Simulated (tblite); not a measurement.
**CH6BNSi (SMILES BC1N[SiH2]1): GFN1-xTB**

Aim: the vertical singlet–triplet gap of CH6BNSi at GFN1-xTB, from 2 runs. Input form: a Python script.

The calculation is run with tblite 0.8.0.

33 further runs of the same task are left out: 33 set aside as unsound or not needed.

## (1) Starting point

The species is CH6BNSi (10 atoms), meant as a singlet with charge 0. As SMILES, `BC1N[SiH2]1`. The shape is that of a GFN2-xTB optimisation.

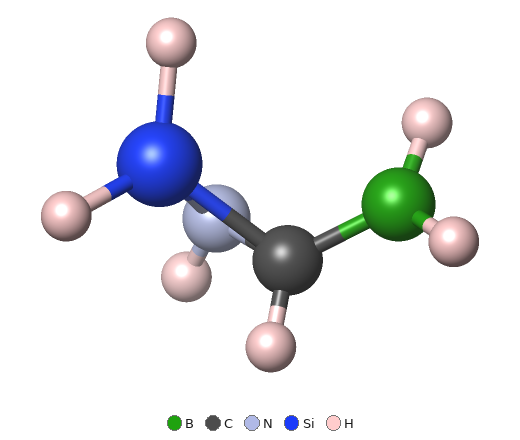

Viewed from a chosen angle; boron green, carbon dark grey, nitrogen light blue, silicon blue, hydrogen pink.

## (2) Energy and gradient at GFN1-xTB

molecule.xyz reads:

```xyz
10
start geometry
B     -1.257150     1.017880     0.149960
C      0.085700     0.556450    -0.356860
N      0.234910    -0.776120    -1.013750
Si     0.772720    -0.967230     0.593830
H     -2.184060     0.305380     0.118780
H     -1.344270     2.087810     0.622550
H      0.869670     1.271550    -0.599390
H      0.745080    -0.800250    -1.883380
H     -0.092320    -1.825000     1.373120
H      2.169720    -0.870480     0.995140
```

xtb_job.py reads:

```python
# GFN1-xTB energy and gradient
import json
import numpy as np
from tblite.interface import Calculator
from tblite.interface import symbols_to_numbers

symbols = list(map(str, np.loadtxt("molecule.xyz", skiprows=2, usecols=0, dtype=str, ndmin=1)))
numbers = np.array(symbols_to_numbers(symbols))
positions = np.loadtxt("molecule.xyz", skiprows=2, usecols=(1, 2, 3), ndmin=2) / 0.52917721

tb = Calculator("GFN1-xTB", numbers, positions, charge=0, uhf=0)
tb.set("verbosity", 0)
tb.set("accuracy", 0.1)
tb.add("spin-polarization", 1.0)
result = tb.singlepoint()

print(f"E(total): {result.get('energy'):.8f} Eh")
eps = np.atleast_2d(result.get("orbital-energies")) * 27.211386
occ = np.atleast_2d(result.get("orbital-occupations"))
filled = occ.sum(axis=0) if eps.shape[0] == 1 else occ[0]
homo = np.nonzero(filled > 0.5)[0].max()
print(f"HOMO {eps[0, homo]:.4f} eV")
if homo + 1 < eps.shape[1]:
    print(f"LUMO {eps[0, homo + 1]:.4f} eV, gap {eps[0, homo + 1] - eps[0, homo]:.4f} eV")
mu = result.get("dipole") * 2.541746
print(f"dipole: {np.linalg.norm(mu):.4f} D, components " + " ".join(f"{c:.4f}" for c in mu))
q = result.get("charges")
g = result.get("gradient")
print("atom     charge      dE/dx        dE/dy        dE/dz   (Eh/bohr)")
for i, s in enumerate(symbols):
    print(f"{s:<2}{i + 1:<3} {q[i]:9.4f} {g[i, 0]:12.7f} {g[i, 1]:12.7f} {g[i, 2]:12.7f}")
print(f"gradient norm {np.linalg.norm(g):.6f} Eh/bohr")
out = {k: np.asarray(result.get(k)).tolist() for k in ("energy", "gradient", "charges", "dipole", "orbital-energies", "orbital-occupations")}
out.update(symbols=symbols, positions=(positions * 0.529177210903).tolist())
json.dump(out, open("results.json", "w"))
```

Started as:

```
$ python xtb_job.py
```

Output:

```text
E(total): -11.74402905 Eh
HOMO -10.4269 eV
LUMO -6.6567 eV, gap 3.7702 eV
dipole: 3.7233 D, components 3.4844 -1.2383 0.4342
atom     charge      dE/dx        dE/dy        dE/dz   (Eh/bohr)
B 1      0.1127   -0.0106959    0.0017523    0.0071008
C 2     -0.0165    0.0013226   -0.0149380   -0.0175712
N 3     -0.4114   -0.0151618    0.0288013    0.0035301
Si4      0.3393    0.0077279   -0.0055180    0.0009149
H 5     -0.0873    0.0070059    0.0047761   -0.0013584
H 6     -0.0977    0.0014127   -0.0058138   -0.0032234
H 7      0.0219   -0.0010929   -0.0049278    0.0022885
H 8      0.2145    0.0073368   -0.0047290    0.0064108
H 9     -0.0320   -0.0035333   -0.0015854    0.0009192
H 10    -0.0435    0.0056781    0.0021823    0.0009888
gradient norm 0.046756 Eh/bohr
```

It took 0.35 s on 1 thread of Intel Xeon at 2.50GHz (Skylake/Cascade Lake), shared host.

## (3) The triplet, same level

job.py reads:

```python
import json
import numpy as np
from tblite.interface import Calculator

symbols = ["B", "C", "N", "Si", "H", "H", "H", "H", "H", "H"]
numbers = np.array([5, 6, 7, 14, 1, 1, 1, 1, 1, 1])
positions = np.array([  # bohr
    [-2.375669, 1.923514, 0.283383],
    [0.161950, 1.051538, -0.674368],
    [0.443916, -1.466654, -1.915710],
    [1.460229, -1.827800, 1.122176],
    [-4.127275, 0.577085, 0.224462],
    [-2.540302, 3.945389, 1.176449],
    [1.643438, 2.402881, -1.132683],
    [1.407997, -1.512253, -3.559072],
    [-0.174460, -3.448750, 2.594821],
    [4.100177, -1.644969, 1.880542],
])

tb = Calculator("GFN1-xTB", numbers, positions, charge=0, uhf=2)
tb.set("verbosity", 0)
tb.set("accuracy", 0.1)
tb.add("spin-polarization", 1.0)
sp = tb.singlepoint()

print(f"E(total): {sp.get('energy') * 27.211386:.8f} eV")
eps = np.atleast_2d(sp.get("orbital-energies")) * 27.211386
occ = np.atleast_2d(sp.get("orbital-occupations"))
filled = occ.sum(axis=0) if eps.shape[0] == 1 else occ[0]
homo = np.nonzero(filled > 0.5)[0].max()
print(f"HOMO {eps[0, homo]:.4f} eV")
if homo + 1 < eps.shape[1]:
    print(f"LUMO {eps[0, homo + 1]:.4f} eV, gap {eps[0, homo + 1] - eps[0, homo]:.4f} eV")
mu = sp.get("dipole") * 2.541746
print(f"dipole: {np.linalg.norm(mu):.4f} D, components " + " ".join(f"{c:.4f}" for c in mu))
q = sp.get("charges")
g = sp.get("gradient")
print("atom     charge      dE/dx        dE/dy        dE/dz   (Eh/bohr)")
for i, s in enumerate(symbols):
    print(f"{s:<2}{i + 1:<3} {q[i]:9.4f} {g[i, 0]:12.7f} {g[i, 1]:12.7f} {g[i, 2]:12.7f}")
print(f"gradient norm {np.linalg.norm(g):.6f} Eh/bohr")
out = {k: np.asarray(sp.get(k)).tolist() for k in ("energy", "gradient", "charges", "dipole", "orbital-energies", "orbital-occupations")}
out.update(symbols=symbols, positions=(positions * 0.529177210903).tolist())
json.dump(out, open("results.json", "w"))
```

Started as:

```
$ python job.py
```

Output:

```text
E(total): -315.72755407 eV
HOMO -6.8850 eV
LUMO -6.0376 eV, gap 0.8474 eV
dipole: 4.0759 D, components 3.1709 -0.4664 -2.5180
atom     charge      dE/dx        dE/dy        dE/dz   (Eh/bohr)
B 1     -0.0081    0.0236186   -0.0134902   -0.0040845
C 2      0.0962   -0.0165899    0.0170360    0.0199071
N 3     -0.3170    0.0072050   -0.0277239    0.0090213
Si4      0.2084   -0.0245343    0.0339714   -0.0498951
H 5     -0.0771    0.0048508    0.0052363    0.0024318
H 6     -0.0869   -0.0011403   -0.0061605    0.0004335
H 7      0.0325    0.0045577   -0.0050991    0.0101816
H 8      0.2256   -0.0006788   -0.0053170    0.0041053
H 9     -0.0286   -0.0024241   -0.0037039    0.0025550
H 10    -0.0450    0.0051353    0.0052509    0.0053439
gradient norm 0.085245 Eh/bohr
```

It took 0.37 s on 1 thread of Intel Xeon at 2.50GHz (Skylake/Cascade Lake), shared host.

## (4) What came out

At GFN1-xTB:

| quantity | value |
| --- | --- |
| singlet: total energy | -11.74403 Eh |
| singlet: dipole moment | 3.72 D |
| singlet: HOMO energy | -10.43 eV |
| singlet: LUMO energy | -6.66 eV |
| singlet: HOMO–LUMO gap | 3.77 eV |
| singlet: largest force on an atom | 1.684 eV/Å |
| triplet: total energy | -11.60277 Eh |
| triplet: dipole moment | 4.08 D |
| triplet: HOMO energy (as the program lists it) | -6.89 eV |
| triplet: LUMO energy (as the program lists it) | -6.04 eV |
| triplet: largest force on an atom | 3.351 eV/Å |
| vertical energy of the triplet above the singlet | 3.844 eV |

What this shows: At this shape the triplet lies 3.84 eV (371 kJ/mol) above the singlet. The largest force (singlet) is 1.68 eV/Å: the shape isn't a stationary point for this species at this level.
